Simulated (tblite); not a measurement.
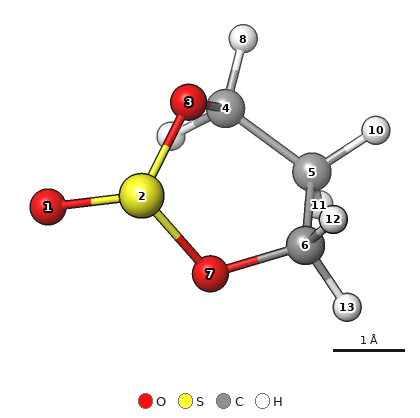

**Figure 1.** The starting structure (ball-and-stick view, seen at a tilt; atoms are numbered from 1 in the order of the input). Bond lengths as drawn: C–C 1.52 to 1.53 Å, C–H 1.09 to 1.11 Å, C–O 1.42 Å and O–S 1.51 to 1.62 Å.

**Run report: C$_{3}$H$_{6}$O$_{3}$S, geometry relaxation**

C$_{3}$H$_{6}$O$_{3}$S, SMILES O=S1OCCCO1, computed with GFN2-xTB geometry optimisation, gas phase (tblite 0.8.0).

## The program's output
```
step      E/eV     max force
  0    -678.69558    4.528
  1    -678.92506    1.942
  2    -678.96140    0.386
  3    -678.96807    0.252
  4    -678.97524    0.245
  5    -678.97881    0.257
  6    -678.98284    0.144
  7    -678.98449    0.096
  8    -678.98565    0.094
  9    -678.98653    0.094
 10    -678.98726    0.078
 11    -678.98774    0.052
 12    -678.98814    0.063
 13    -678.98853    0.063
 14    -678.98895    0.068
 15    -678.98941    0.060
 16    -678.98988    0.063
 17    -678.99027    0.053
 18    -678.99053    0.040
 19    -678.99053    0.040
 20    -678.99062    0.029
 21    -678.99081    0.035
 22    -678.99086    0.034
 23    -678.99093    0.019
 24    -678.99096    0.016
 25    -678.99099    0.015
 26    -678.99102    0.016
 27    -678.99104    0.011
 28    -678.99105    0.010
 29    -678.99107    0.010
 30    -678.99108    0.011
 31    -678.99110    0.012
 32    -678.99111    0.012
 33    -678.99113    0.010
 34    -678.99114    0.009
 35    -678.99115    0.011
 36    -678.99117    0.013
 37    -678.99118    0.009
 38    -678.99119    0.009
 39    -678.99120    0.007
 40    -678.99120    0.007
 41    -678.99121    0.006
 42    -678.99121    0.007
 43    -678.99122    0.006
 44    -678.99122    0.006
 45    -678.99123    0.006
 46    -678.99123    0.007
 47    -678.99124    0.007
 48    -678.99125    0.007
 49    -678.99126    0.009
 50    -678.99126    0.008
 51    -678.99127    0.007
 52    -678.99128    0.006
 53    -678.99128    0.006
 54    -678.99129    0.008
 55    -678.99129    0.007
 56    -678.99130    0.005
 57    -678.99130    0.005
 58    -678.99130    0.004
 59    -678.99130    0.005
 60    -678.99131    0.005
 61    -678.99131    0.006
 62    -678.99132    0.008
 63    -678.99132    0.009
 64    -678.99133    0.012
 65    -678.99134    0.011
 66    -678.99135    0.008
 67    -678.99136    0.007
 68    -678.99136    0.008
 69    -678.99137    0.009
 70    -678.99137    0.005
 71    -678.99137    0.003
```

## Trajectory as extended XYZ (Å, eV, eV/Å), 12 frames, from step=0 to step=71
```
13
Properties=species:S:1:pos:R:3:forces:R:3 step=0 energy=-678.69558
O     2.8994   -0.3576    0.0380   -2.6750  -0.9530  -2.0790
S     1.7767   -0.6685   -0.9262    4.1660   0.2890   1.7500
O     1.0230    0.7100   -1.2283   -1.1360   1.2290   0.0170
C     0.1914    1.2046   -0.1845    0.4170  -0.1130   0.2720
C    -1.0303    0.3009   -0.0158   -0.6930   0.3880  -0.2430
C    -0.7035   -1.1278   -0.4273    0.2560  -0.3640   0.3780
O     0.6411   -1.4338   -0.0681   -1.1410  -0.3250   0.5020
H    -0.1130    2.2229   -0.4158    0.0730   0.0960  -0.2490
H     0.7697    1.2534    0.7600   -0.0160  -0.2030  -0.3530
H    -1.8618    0.6630   -0.6385    0.2070  -0.0770   0.0470
H    -1.3763    0.3452    1.0147    0.1140  -0.0680   0.1200
H    -0.8493   -1.2883   -1.4994    0.1200   0.1020  -0.1040
H    -1.3714   -1.8234    0.1016    0.3050   0.0000  -0.0590
13
Properties=species:S:1:pos:R:3:forces:R:3 step=6 energy=-678.98284
O     2.8596   -0.3987    0.0361   -0.0110   0.0140   0.0360
S     1.8329   -0.6597   -0.9211   -0.1340  -0.0380  -0.0160
O     0.9832    0.7492   -1.2436    0.0120  -0.1050   0.0420
C     0.1824    1.2097   -0.1810    0.0510  -0.0190  -0.0620
C    -1.0554    0.3124   -0.0141    0.0320  -0.0020  -0.0130
C    -0.6973   -1.1289   -0.4132    0.0310   0.0060   0.0020
O     0.6264   -1.4379   -0.0490    0.0000   0.1400  -0.0340
H    -0.1034    2.2344   -0.4299   -0.0040   0.0180   0.0720
H     0.7801    1.2220    0.7413   -0.0300  -0.0390  -0.0640
H    -1.8661    0.6671   -0.6524    0.0050  -0.0440   0.0760
H    -1.3721    0.3412    1.0283   -0.0470   0.0380  -0.0390
H    -0.8267   -1.2702   -1.4949    0.0410   0.0430   0.0140
H    -1.3480   -1.8399    0.1036    0.0540  -0.0130  -0.0160
13
Properties=species:S:1:pos:R:3:forces:R:3 step=12 energy=-678.98814
O     2.8485   -0.4029    0.0399    0.0490   0.0370  -0.0140
S     1.8261   -0.6657   -0.9219   -0.0460   0.0240   0.0300
O     0.9771    0.7410   -1.2536   -0.0190  -0.0120   0.0040
C     0.1829    1.2058   -0.1888    0.0150  -0.0140  -0.0020
C    -1.0573    0.3142   -0.0138   -0.0240   0.0010  -0.0060
C    -0.6939   -1.1233   -0.4118    0.0100  -0.0170   0.0100
O     0.6274   -1.4192   -0.0381    0.0060  -0.0090   0.0020
H    -0.0990    2.2367   -0.4169    0.0140  -0.0110  -0.0020
H     0.7823    1.2049    0.7299    0.0240  -0.0300  -0.0010
H    -1.8737    0.6609   -0.6449   -0.0240   0.0140  -0.0280
H    -1.3801    0.3512    1.0255    0.0100   0.0100   0.0200
H    -0.8125   -1.2560   -1.4952    0.0220   0.0060   0.0060
H    -1.3321   -1.8472    0.0997   -0.0360   0.0000  -0.0180
13
Properties=species:S:1:pos:R:3:forces:R:3 step=19 energy=-678.99053
O     2.8542   -0.3812    0.0292   -0.0380   0.0080  -0.0080
S     1.8206   -0.6662   -0.9154    0.0160  -0.0120  -0.0140
O     0.9648    0.7302   -1.2611   -0.0040   0.0130  -0.0360
C     0.1826    1.1973   -0.1899    0.0030   0.0070   0.0000
C    -1.0647    0.3158   -0.0141    0.0110  -0.0010   0.0130
C    -0.6938   -1.1215   -0.4077    0.0030   0.0030   0.0010
O     0.6251   -1.4116   -0.0182    0.0060  -0.0050   0.0280
H    -0.0881    2.2329   -0.4066    0.0060   0.0090  -0.0040
H     0.7923    1.1786    0.7221   -0.0140  -0.0060   0.0190
H    -1.8824    0.6600   -0.6473    0.0310   0.0070  -0.0030
H    -1.3825    0.3626    1.0265   -0.0170  -0.0240   0.0090
H    -0.7924   -1.2461   -1.4938    0.0040  -0.0100  -0.0040
H    -1.3402   -1.8504    0.0865   -0.0080   0.0120  -0.0010
13
Properties=species:S:1:pos:R:3:forces:R:3 step=25 energy=-678.99099
O     2.8495   -0.3780    0.0279    0.0000   0.0080  -0.0040
S     1.8177   -0.6666   -0.9171    0.0130  -0.0020  -0.0030
O     0.9625    0.7304   -1.2639   -0.0060   0.0020  -0.0040
C     0.1838    1.1978   -0.1898   -0.0050  -0.0010   0.0090
C    -1.0626    0.3156   -0.0130   -0.0070   0.0010  -0.0030
C    -0.6927   -1.1216   -0.4070   -0.0050   0.0000  -0.0010
O     0.6254   -1.4116   -0.0157   -0.0040  -0.0070   0.0110
H    -0.0859    2.2338   -0.4066    0.0020   0.0000   0.0060
H     0.7913    1.1773    0.7236    0.0150  -0.0010   0.0010
H    -1.8765    0.6620   -0.6487   -0.0050   0.0030  -0.0080
H    -1.3849    0.3575    1.0268    0.0010   0.0020  -0.0030
H    -0.7900   -1.2482   -1.4930    0.0030  -0.0030  -0.0050
H    -1.3421   -1.8480    0.0867   -0.0010  -0.0010   0.0030
13
Properties=species:S:1:pos:R:3:forces:R:3 step=32 energy=-678.99111
O     2.8490   -0.3724    0.0259   -0.0020  -0.0010   0.0030
S     1.8166   -0.6666   -0.9167    0.0020   0.0050  -0.0080
O     0.9596    0.7291   -1.2657   -0.0010   0.0030   0.0020
C     0.1848    1.1968   -0.1886   -0.0080  -0.0030   0.0020
C    -1.0631    0.3159   -0.0138    0.0010  -0.0010  -0.0010
C    -0.6931   -1.1221   -0.4068   -0.0020   0.0050   0.0040
O     0.6248   -1.4113   -0.0130   -0.0020   0.0020   0.0010
H    -0.0842    2.2338   -0.4020    0.0050  -0.0030   0.0000
H     0.7959    1.1744    0.7228   -0.0040  -0.0100  -0.0050
H    -1.8754    0.6636   -0.6515    0.0060  -0.0030   0.0020
H    -1.3873    0.3574    1.0255    0.0020   0.0040  -0.0080
H    -0.7883   -1.2505   -1.4931    0.0000   0.0030   0.0070
H    -1.3435   -1.8474    0.0872    0.0030  -0.0010  -0.0010
13
Properties=species:S:1:pos:R:3:forces:R:3 step=38 energy=-678.99119
O     2.8476   -0.3681    0.0251    0.0020   0.0020  -0.0010
S     1.8161   -0.6649   -0.9176   -0.0060  -0.0030   0.0020
O     0.9572    0.7292   -1.2681    0.0020  -0.0030   0.0000
C     0.1848    1.1948   -0.1883    0.0050   0.0020  -0.0020
C    -1.0640    0.3161   -0.0148    0.0000   0.0030   0.0000
C    -0.6931   -1.1220   -0.4051    0.0000   0.0000  -0.0020
O     0.6253   -1.4092   -0.0113    0.0000   0.0010  -0.0060
H    -0.0811    2.2333   -0.3971    0.0010   0.0030   0.0020
H     0.7978    1.1657    0.7214   -0.0030   0.0000   0.0050
H    -1.8742    0.6637   -0.6548   -0.0020  -0.0010  -0.0040
H    -1.3901    0.3609    1.0236   -0.0030  -0.0010   0.0020
H    -0.7877   -1.2508   -1.4911   -0.0010  -0.0010  -0.0030
H    -1.3431   -1.8481    0.0883    0.0050   0.0010   0.0070
13
Properties=species:S:1:pos:R:3:forces:R:3 step=45 energy=-678.99123
O     2.8473   -0.3665    0.0242    0.0040  -0.0020   0.0000
S     1.8160   -0.6645   -0.9183   -0.0030   0.0030   0.0010
O     0.9566    0.7291   -1.2684    0.0020   0.0030   0.0000
C     0.1851    1.1944   -0.1879    0.0040   0.0010  -0.0010
C    -1.0645    0.3166   -0.0158    0.0000   0.0000  -0.0010
C    -0.6931   -1.1218   -0.4048    0.0020  -0.0040   0.0010
O     0.6256   -1.4089   -0.0121    0.0050   0.0010  -0.0030
H    -0.0788    2.2338   -0.3944   -0.0020   0.0010   0.0000
H     0.7972    1.1625    0.7223    0.0020   0.0000   0.0020
H    -1.8738    0.6633   -0.6574   -0.0010   0.0030  -0.0040
H    -1.3921    0.3621    1.0220   -0.0030   0.0000   0.0020
H    -0.7889   -1.2519   -1.4906   -0.0030  -0.0040   0.0020
H    -1.3409   -1.8477    0.0914   -0.0050  -0.0010   0.0000
13
Properties=species:S:1:pos:R:3:forces:R:3 step=51 energy=-678.99127
O     2.8489   -0.3662    0.0219   -0.0040  -0.0020  -0.0030
S     1.8167   -0.6622   -0.9205    0.0030  -0.0020  -0.0030
O     0.9573    0.7318   -1.2678    0.0010   0.0040   0.0020
C     0.1857    1.1943   -0.1861   -0.0050  -0.0020   0.0030
C    -1.0649    0.3171   -0.0179    0.0000  -0.0020   0.0000
C    -0.6932   -1.1227   -0.4036   -0.0020   0.0020  -0.0010
O     0.6271   -1.4082   -0.0150   -0.0040   0.0000   0.0060
H    -0.0769    2.2348   -0.3896   -0.0040  -0.0030   0.0020
H     0.7970    1.1588    0.7247    0.0000   0.0010  -0.0020
H    -1.8715    0.6638   -0.6632    0.0050   0.0000  -0.0010
H    -1.3974    0.3636    1.0185    0.0030   0.0040  -0.0030
H    -0.7936   -1.2574   -1.4884    0.0020   0.0010  -0.0010
H    -1.3397   -1.8469    0.0973    0.0040   0.0000   0.0010
13
Properties=species:S:1:pos:R:3:forces:R:3 step=58 energy=-678.99130
O     2.8495   -0.3673    0.0193    0.0020  -0.0020  -0.0030
S     1.8161   -0.6614   -0.9223    0.0030  -0.0010  -0.0020
O     0.9579    0.7342   -1.2670   -0.0020  -0.0010   0.0000
C     0.1859    1.1941   -0.1847   -0.0020   0.0010   0.0010
C    -1.0650    0.3171   -0.0195   -0.0010   0.0010   0.0000
C    -0.6932   -1.1233   -0.4028   -0.0020   0.0020   0.0010
O     0.6276   -1.4074   -0.0153   -0.0010   0.0000   0.0010
H    -0.0777    2.2348   -0.3856    0.0010   0.0020   0.0000
H     0.7969    1.1567    0.7261   -0.0010   0.0000   0.0000
H    -1.8688    0.6643   -0.6679    0.0000  -0.0020   0.0000
H    -1.4001    0.3659    1.0159   -0.0020  -0.0010  -0.0020
H    -0.7955   -1.2605   -1.4872    0.0030   0.0000   0.0020
H    -1.3380   -1.8467    0.1012    0.0000  -0.0010  -0.0010
13
Properties=species:S:1:pos:R:3:forces:R:3 step=64 energy=-678.99133
O     2.8530   -0.3716    0.0125    0.0050   0.0030  -0.0030
S     1.8151   -0.6615   -0.9252   -0.0110   0.0010   0.0040
O     0.9576    0.7363   -1.2653    0.0060   0.0010   0.0020
C     0.1850    1.1946   -0.1826    0.0060  -0.0010  -0.0020
C    -1.0662    0.3178   -0.0212    0.0000  -0.0010   0.0000
C    -0.6926   -1.1232   -0.4007    0.0030  -0.0030  -0.0020
O     0.6288   -1.4053   -0.0134    0.0030   0.0040   0.0010
H    -0.0775    2.2363   -0.3805    0.0010  -0.0030  -0.0050
H     0.7952    1.1547    0.7286   -0.0010  -0.0030   0.0030
H    -1.8667    0.6637   -0.6742   -0.0040   0.0000   0.0000
H    -1.4059    0.3687    1.0123   -0.0040  -0.0010   0.0050
H    -0.7941   -1.2630   -1.4846   -0.0020   0.0000  -0.0040
H    -1.3362   -1.8469    0.1045   -0.0020   0.0030   0.0010
13
Properties=species:S:1:pos:R:3:forces:R:3 step=71 energy=-678.99137
O     2.8589   -0.3767    0.0019    0.0010   0.0010   0.0000
S     1.8130   -0.6618   -0.9283    0.0010  -0.0010   0.0000
O     0.9591    0.7396   -1.2621    0.0010  -0.0010   0.0010
C     0.1846    1.1948   -0.1797   -0.0020   0.0000  -0.0010
C    -1.0677    0.3184   -0.0233   -0.0010   0.0000   0.0000
C    -0.6917   -1.1231   -0.3986    0.0000   0.0000   0.0000
O     0.6299   -1.4015   -0.0094    0.0010   0.0010   0.0000
H    -0.0772    2.2368   -0.3765    0.0000   0.0010   0.0020
H     0.7922    1.1522    0.7332   -0.0020  -0.0010  -0.0010
H    -1.8651    0.6629   -0.6810    0.0000   0.0030  -0.0010
H    -1.4135    0.3711    1.0082    0.0020  -0.0010   0.0020
H    -0.7922   -1.2660   -1.4824    0.0000  -0.0010   0.0000
H    -1.3346   -1.8462    0.1081   -0.0010   0.0000   0.0000
```

This output came from the following input.

## Input file
```
{"job": {"xc": "GFN2-xTB", "basis": "xTB", "kind": "relax"}, "charge": 0, "multiplicity": 1}
O      2.899400    -0.357600     0.038000
S      1.776700    -0.668500    -0.926200
O      1.023000     0.710000    -1.228300
C      0.191400     1.204600    -0.184500
C     -1.030300     0.300900    -0.015800
C     -0.703500    -1.127800    -0.427300
O      0.641100    -1.433800    -0.068100
H     -0.113000     2.222900    -0.415800
H      0.769700     1.253400     0.760000
H     -1.861800     0.663000    -0.638500
H     -1.376300     0.345200     1.014700
H     -0.849300    -1.288300    -1.499400
H     -1.371400    -1.823400     0.101600
```

The first line tells a small driver script what to run in tblite; the rest is the geometry in Å.

Launched with:
```bash
OMP_NUM_THREADS=1 python <driver script> task.json out
```

## Summary

```tsv
quantity	value
outcome	converged
total energy	−678.9914 eV
hardware	1 CPU thread, shared host
peak memory	0.18 GiB
```

The GFN2-xTB geometry optimisation behind this (13 atoms in its input) took 0.34 s of wall time on one thread of Arm Neoverse V1. The machine was shared with other jobs, which can slow a run.
